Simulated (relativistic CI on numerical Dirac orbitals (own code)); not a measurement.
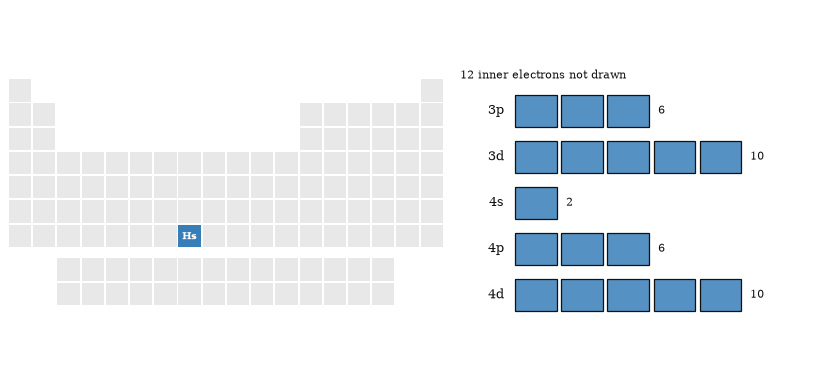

*Left, the place of hassium in the periodic table; right, the outer shells of the leading configuration of the lowest level: a box for each of the 2l + 1 orbitals, shaded by the share of the shell that is filled, with the electron count at the right.*

# Hs⁶²⁺: relativistic CI calculation

System: Hs⁶²⁺.
Method: Dirac-Coulomb-Breit CI, KLI orbitals optimised for each configuration, model QED (radiative potential, 1s self-energy scaled to tabulated hydrogen-like ionisation energies), P86 correlation energy added to each configuration (relativistic CI on numerical Dirac orbitals, in-house).

## Key numbers

- outcome: converged
- lowest level: 4s² 4p⁶ 4d¹⁰ ¹S₀
- first excited level: 4s² 4p⁶ 4d⁹ 4f ³P°₀, 2,899,711 cm⁻¹
- ionisation energy: 4341.478 eV
- levels computed: 2658
- SCF iterations: 163
- hardware: 1 thread of Arm Neoverse V2, 24 GiB of memory available, shared host
- wall time: 3.7 s

## Remarks

To bear in mind: only a limited list of configurations is included, so lower levels can be missing; only lines among the lowest 400 of 2658 levels are drawn, so those from 4p⁶ 4d⁹ 4f³ are incomplete.

## Input
```
atom Hs  Z=108  charge=62  electrons=46
nucleus A=269  rms_radius_fm=5.9666
hamiltonian dirac-coulomb  breit=on  qed=on  c_scale=1
orbitals kli  potential=per-configuration
slater_scale 1
correlation p86
mixing on
configurations
  [Kr] 4d10
  [Kr] 4d9 4f
  [Ar] 3d10 4s2 4p5 4d10 4f
  [Ar] 3d10 4s 4p6 4d10 4f
  [Kr] 4d9 5s
  [Kr] 4d9 5p
  [Kr] 4d9 5d
  [Ar] 3d10 4s2 4p5 4d10 5s
  [Kr] 4d9 5f
  [Ar] 3d10 4s2 4p5 4d10 5p
  [Kr] 4d9 5g
  [Kr] 4d9 6s
  [Ar] 3d10 4s2 4p5 4d10 5d
  [Ar] 3d10 4s 4p6 4d10 5s
  [Kr] 4d9 6p
  [Ar] 3d10 4s2 4p5 4d10 5f
  [Kr] 4d9 6d
  [Ar] 3d10 4p6 4d10 4f2
  [Ar] 3d10 4p6 4d9 4f3
  [Ar] 3d10 4p5 4d10 4f3
  [Ar] 3d10 4p6 4d9 4f2 5s
  [Ar] 3d10 4p6 4d9 4f2 5p
  [Ar] 3d10 4p6 4d9 4f2 5d
end
```

Launched within a batch (the task file carries these settings):
```bash
python <driver script> task.json out
```

The program writes its results to a structured record and prints no log; tables and figures of this report are taken from that record.

## The lowest 45 levels

```
Configuration                   Level  E (eV)  LS purity (%)  Landé g  Lifetime (s; – stable or not computed)
     4p⁶ 4d¹⁰                     ¹S₀       0            100        –                                       –
   4p⁶ 4d⁹ 4f                    ³P°₀   359.5            100        –                                       –
   4p⁶ 4d⁹ 4f  [(4d₅/₂)⁵ 4f₅/₂] J = 1   366.1             67    1.161                               1.5×10⁻¹⁰
   4p⁶ 4d⁹ 4f  [(4d₅/₂)⁵ 4f₅/₂] J = 5   371.4             54    1.016                                       –
   4p⁶ 4d⁹ 4f  [(4d₅/₂)⁵ 4f₅/₂] J = 2   373.4             53    1.052                                2.1×10⁻⁴
   4p⁶ 4d⁹ 4f  [(4d₅/₂)⁵ 4f₅/₂] J = 3   378.0             55    1.040                                1.5×10⁻³
   4p⁶ 4d⁹ 4f  [(4d₅/₂)⁵ 4f₅/₂] J = 4   378.9             50    1.017                                8.9×10⁻⁴
   4p⁶ 4d⁹ 4f                    ³H°₆   406.7            100    1.156                                3.6×10⁻⁶
   4p⁶ 4d⁹ 4f  [(4d₅/₂)⁵ 4f₇/₂] J = 2   408.8             51    1.120                                1.1×10⁻⁶
   4p⁶ 4d⁹ 4f  [(4d₅/₂)⁵ 4f₇/₂] J = 4   415.7             66    1.150                                2.9×10⁻⁶
   4p⁶ 4d⁹ 4f  [(4d₅/₂)⁵ 4f₇/₂] J = 5   418.7             82    1.154                                2.5×10⁻⁶
   4p⁶ 4d⁹ 4f  [(4d₅/₂)⁵ 4f₇/₂] J = 3   419.9             48    1.130                                1.9×10⁻⁶
   4p⁶ 4d⁹ 4f  [(4d₅/₂)⁵ 4f₇/₂] J = 1   437.3             53    0.868                               6.0×10⁻¹³
   4p⁶ 4d⁹ 4f  [(4d₃/₂)³ 4f₅/₂] J = 4   493.9             83    0.825                                6.6×10⁻⁸
   4p⁶ 4d⁹ 4f  [(4d₃/₂)³ 4f₅/₂] J = 2   497.9             52    0.858                                6.4×10⁻⁸
   4p⁶ 4d⁹ 4f  [(4d₃/₂)³ 4f₅/₂] J = 3   506.8             69    0.825                                6.1×10⁻⁸
   4p⁶ 4d⁹ 4f  [(4d₃/₂)³ 4f₇/₂] J = 2   529.7             47    1.263                                6.7×10⁻⁸
   4p⁶ 4d⁹ 4f  [(4d₃/₂)³ 4f₇/₂] J = 5   535.2             45    1.032                                5.9×10⁻⁸
   4p⁶ 4d⁹ 4f  [(4d₃/₂)³ 4f₇/₂] J = 3   540.4             41    1.130                                6.0×10⁻⁸
   4p⁶ 4d⁹ 4f  [(4d₃/₂)³ 4f₇/₂] J = 4   542.2             47    1.064                                6.1×10⁻⁸
   4p⁶ 4d⁹ 4f                    ¹P°₁   547.7             80    0.942                               7.6×10⁻¹⁴
  4p⁵ 4d¹⁰ 4f                     ³D₁   832.3            100    0.490                               2.4×10⁻¹³
  4p⁵ 4d¹⁰ 4f  [(4p₃/₂)³ 4f₅/₂] J = 4   840.4             54    1.026                               2.3×10⁻¹³
  4p⁵ 4d¹⁰ 4f  [(4p₃/₂)³ 4f₅/₂] J = 2   841.8             55    0.938                               2.3×10⁻¹³
  4p⁵ 4d¹⁰ 4f  [(4p₃/₂)³ 4f₅/₂] J = 3   846.0             51    0.989                               2.3×10⁻¹³
  4p⁵ 4d¹⁰ 4f                     ³G₅   875.4            100    1.189                               2.3×10⁻¹³
  4p⁵ 4d¹⁰ 4f  [(4p₃/₂)³ 4f₇/₂] J = 3   881.1             44    1.130                               2.3×10⁻¹³
  4p⁵ 4d¹⁰ 4f  [(4p₃/₂)³ 4f₇/₂] J = 4   886.8             71    1.169                               2.3×10⁻¹³
  4p⁵ 4d¹⁰ 4f  [(4p₃/₂)³ 4f₇/₂] J = 2   888.2             63    0.988                               2.4×10⁻¹³
   4p⁶ 4d⁹ 5s                     ³D₃    1148            100    1.323                                2.3×10⁻⁸
   4p⁶ 4d⁹ 5s     [(4d₅/₂)⁵ 5s] J = 2    1150             59    1.058                               1.2×10⁻¹⁰
   4p⁶ 4d⁹ 5p  [(4d₅/₂)⁵ 5p₁/₂] J = 2    1253             49    1.284                               1.5×10⁻¹¹
   4p⁶ 4d⁹ 5p  [(4d₅/₂)⁵ 5p₁/₂] J = 3    1255             45    1.099                               1.4×10⁻¹¹
   4p⁶ 4d⁹ 5s                     ³D₁    1273            100    0.486                                6.7×10⁻⁹
   4p⁶ 4d⁹ 5s     [(4d₃/₂)³ 5s] J = 2    1274             59    1.086                               1.4×10⁻¹⁰
   4p⁶ 4d⁹ 5p  [(4d₃/₂)³ 5p₁/₂] J = 2    1379             75    0.753                               1.4×10⁻¹¹
   4p⁶ 4d⁹ 5p  [(4d₃/₂)³ 5p₁/₂] J = 1    1383             49    0.828                               5.8×10⁻¹⁴
  4p⁵ 4d¹⁰ 4f     [4p₁/₂ 4f₅/₂] J = 3    1534             73    0.815                               2.4×10⁻¹⁴
   4p⁶ 4d⁹ 5p                    ³F°₄    1544            100    1.241                               2.8×10⁻¹³
   4p⁶ 4d⁹ 5p  [(4d₅/₂)⁵ 5p₃/₂] J = 2    1545             47    1.203                               3.3×10⁻¹³
   4p⁶ 4d⁹ 5p  [(4d₅/₂)⁵ 5p₃/₂] J = 1    1545             58    1.108                               3.7×10⁻¹⁴
  4p⁵ 4d¹⁰ 4f     [4p₁/₂ 4f₅/₂] J = 2    1545             44    0.878                               2.4×10⁻¹⁴
   4p⁶ 4d⁹ 5p  [(4d₅/₂)⁵ 5p₃/₂] J = 3    1549             71    1.230                               2.7×10⁻¹³
  4p⁵ 4d¹⁰ 4f     [4p₁/₂ 4f₇/₂] J = 3    1573             53    1.190                               2.4×10⁻¹⁴
  4p⁵ 4d¹⁰ 4f     [4p₁/₂ 4f₇/₂] J = 4    1576             41    1.073                               2.4×10⁻¹⁴
```

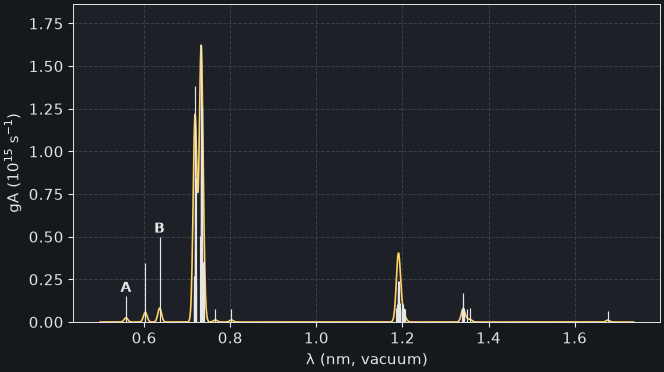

*The stronger electric dipole lines (weighted rates gA) for Hs LXIII (Hs⁶²⁺). The envelope is a Gaussian of full width 0.01 nm, scaled to the tallest stick.*

A: 4s² 4p⁵ 4d¹⁰ 5d [(4p₃/₂)³ 5d₅/₂] J = 1 → 4s² 4p⁶ 4d¹⁰ ¹S₀, 0.5576 nm, gA = 1.5×10¹⁴ s⁻¹; B: 4s² 4p⁶ 4d⁹ 5f [(4d₅/₂)⁵ 5f₇/₂] J = 1 → 4s² 4p⁶ 4d¹⁰ ¹S₀, 0.6360 nm, gA = 5.0×10¹⁴ s⁻¹. The strongest lettered line, B, lies in the soft X-ray region.
